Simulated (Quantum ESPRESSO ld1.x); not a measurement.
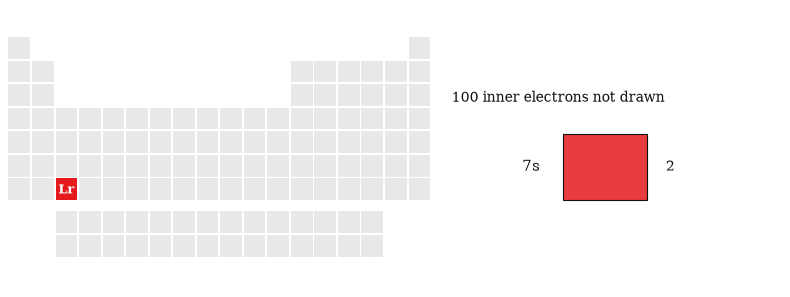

Figure 1. Left, the place of lawrencium in the periodic table; right, the outer shells as the input fills them: a box for each of the 2l + 1 orbitals, shaded by the share of the shell that is filled, with the electron count at the right.

Lr⁺: atomic calculation

Lr⁺, configuration typed as [Rn] 5f14 7s2. Computed at this level: radial all-electron Kohn-Sham run of Quantum ESPRESSO ld1.x with rel=0, dft='PW' as typed.

**Input file**
```
 &input
    zed=103.0,
    iswitch=1,
    rel=0,
    dft='PW',
    config='[Rn] 5f14 7s2',
    atom='Lr',
    prefix='ld1',
    max_out_wfc=37,
    file_charge='ld1.rho',
 /
```

Hardware: 1 CPU thread, shared host.

Command:
```bash
OMP_NUM_THREADS=1 ld1.x < ld1.in > ld1.out
```

**Output**
```
     Program LD1 v.7.5 starts

     --------------------------- All-electron run ----------------------------

     atomic number is103.00
     dft =PW   lsd =0 sic =0 latt =0  beta=0.20 tr2=1.0E-14
     Exchange-correlation= PW
                           (   1   4   0   0   0   0   0)
     mesh =2031 r(mesh) = 100.01008 a.u. xmin = -7.00 dx = 0.00800
     1 Ry =  13.60569312 eV

     n l     nl                  e(Ry)          e(Ha)          e(eV)
     1 0     1S 1( 2.00)     -9330.6561     -4665.3280   -126950.0433
     2 0     2S 1( 2.00)     -1656.0308      -828.0154    -22531.4466
     2 1     2P 1( 6.00)     -1608.7371      -804.3685    -21887.9831
     3 0     3S 1( 2.00)      -432.9755      -216.4878     -5890.9324
     3 1     3P 1( 6.00)      -409.1614      -204.5807     -5566.9244
     4 0     4S 1( 2.00)      -115.6998       -57.8499     -1574.1753
     4 1     4P 1( 6.00)      -104.2511       -52.1255     -1418.4081
     3 2     3D 1(10.00)      -364.5115      -182.2557     -4959.4311
     5 0     5S 1( 2.00)       -25.8475       -12.9238      -351.6732
     5 1     5P 1( 6.00)       -21.0896       -10.5448      -286.9390
     4 2     4D 1(10.00)       -82.7393       -41.3697     -1125.7259
     6 0     6S 1( 2.00)        -3.9504        -1.9752       -53.7473
     5 2     5D 1(10.00)       -12.5774        -6.2887      -171.1248
     4 3     4F 1(14.00)       -52.5490       -26.2745      -714.9661
     6 1     6P 1( 6.00)        -2.6300        -1.3150       -35.7826
     5 3     5F 1(14.00)        -2.3310        -1.1655       -31.7146
     7 0     7S 1( 2.00)        -0.7225        -0.3612        -9.8298

     final scf error:  6.9E-15 reached in  37 iterations

     Etot =  -67102.565190 Ry,  -33551.282595 Ha, -912976.909742 eV

     Ekin =   67086.110363 Ry,   33543.055181 Ha,  912753.030409 eV
     Encl = -159227.947521 Ry,  -79613.973761 Ha,-2166406.590581 eV
     Eh   =   26065.610608 Ry,   13032.805304 Ha,  354640.698993 eV
     Exc  =   -1026.338639 Ry,    -513.169319 Ha,  -13964.048562 eV

     normalization and overlap integrals

     s(1S/1S) =  1.000000  <r> =   0.0147  <r2> =    0.0003  r(max) =   0.0098
     s(1S/2S) = -0.000000
     s(1S/3S) =  0.000000
     s(1S/4S) = -0.000000
     s(1S/5S) = -0.000000
     s(1S/6S) = -0.000000
     s(1S/7S) = -0.000000
     s(2S/2S) =  1.000000  <r> =   0.0612  <r2> =    0.0044  r(max) =   0.0525
     s(2S/3S) =  0.000000
     s(2S/4S) =  0.000000
     s(2S/5S) = -0.000000
     s(2S/6S) =  0.000000
     s(2S/7S) = -0.000000
     s(2P/2P) =  1.000000  <r> =   0.0515  <r2> =    0.0032  r(max) =   0.0407
     s(2P/3P) = -0.000000
     s(2P/4P) = -0.000000
     s(2P/5P) = -0.000000
     s(2P/6P) = -0.000000
     s(3S/3S) =  1.000000  <r> =   0.1509  <r2> =    0.0259  r(max) =   0.1416
     s(3S/4S) =  0.000000
     s(3S/5S) =  0.000000
     s(3S/6S) =  0.000000
     s(3S/7S) = -0.000000
     s(3P/3P) =  1.000000  <r> =   0.1427  <r2> =    0.0235  r(max) =   0.1318
     s(3P/4P) =  0.000000
     s(3P/5P) =  0.000000
     s(3P/6P) = -0.000000
     s(4S/4S) =  1.000000  <r> =   0.3159  <r2> =    0.1121  r(max) =   0.3028
     s(4S/5S) = -0.000000
     s(4S/6S) =  0.000000
     s(4S/7S) = -0.000000
     s(4P/4P) =  1.000000  <r> =   0.3135  <r2> =    0.1111  r(max) =   0.2980
     s(4P/5P) =  0.000000
     s(4P/6P) = -0.000000
     s(3D/3D) =  1.000000  <r> =   0.1231  <r2> =    0.0176  r(max) =   0.1020
     s(3D/4D) = -0.000000
     s(3D/5D) = -0.000000
     s(5S/5S) =  1.000000  <r> =   0.6327  <r2> =    0.4470  r(max) =   0.6073
     s(5S/6S) =  0.000000
     s(5S/7S) = -0.000000
     s(5P/5P) =  1.000000  <r> =   0.6531  <r2> =    0.4785  r(max) =   0.6171
     s(5P/6P) = -0.000000
     s(4D/4D) =  1.000000  <r> =   0.3059  <r2> =    0.1072  r(max) =   0.2840
     s(4D/5D) = -0.000000
     s(6S/6S) =  1.000000  <r> =   1.4362  <r2> =    2.3044  r(max) =   1.2986
     s(6S/7S) = -0.000000
     s(5D/5D) =  1.000000  <r> =   0.7070  <r2> =    0.5671  r(max) =   0.6474
     s(4F/4F) =  1.000000  <r> =   0.2859  <r2> =    0.0944  r(max) =   0.2363
     s(4F/5F) = -0.000000
     s(6P/6P) =  1.000000  <r> =   1.6115  <r2> =    2.9231  r(max) =   1.4180
     s(5F/5F) =  1.000000  <r> =   0.9215  <r2> =    1.0157  r(max) =   0.7358
     s(7S/7S) =  1.000000  <r> =   3.7309  <r2> =   15.5351  r(max) =   3.3377

     ------------------------ End of All-electron run ------------------------
```

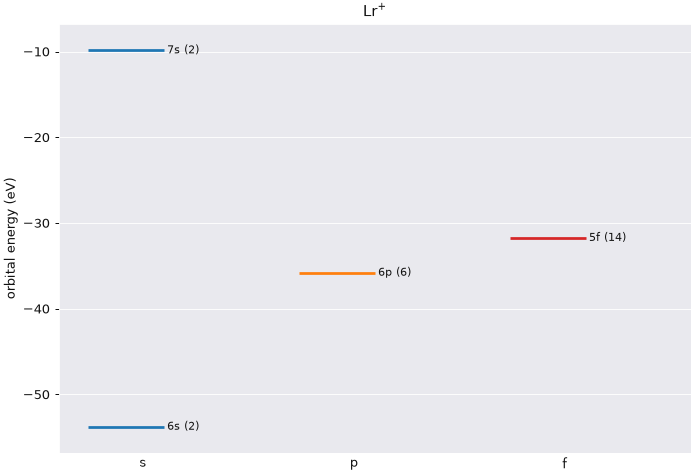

Figure 2. The outer levels are drawn by angular momentum (occupations in brackets). They are the filled levels of this odd run. The highest occupied level is 7s at −9.83 eV. From the top down the occupied levels run 7s (−9.83 eV), 5f (−31.7 eV), 6p (−35.8 eV), 6s (−53.7 eV).

**What the run reported**

| quantity | value |
| --- | --- |
| outcome | converged |
| total energy | −33551.2826 hartree |
| kinetic energy | 33543.0552 hartree |
| electron–nucleus energy | −79613.9738 hartree |
| Hartree energy | 13032.8053 hartree |
| exchange–correlation energy | −513.169320 hartree |
| SCF iterations | 37 |
| wall time | 0.69 s |

**What is odd here**

The input is odd on purpose: atom and zed both given. The program ran to the end, and its total energy equals that of the same run with the usual input (−33551.28259 hartree) within 10⁻⁵ hartree, so the oddity leaves no trace in it. Relativity is left out, which matters for an atom this heavy.

Quantum ESPRESSO was version 7.5.
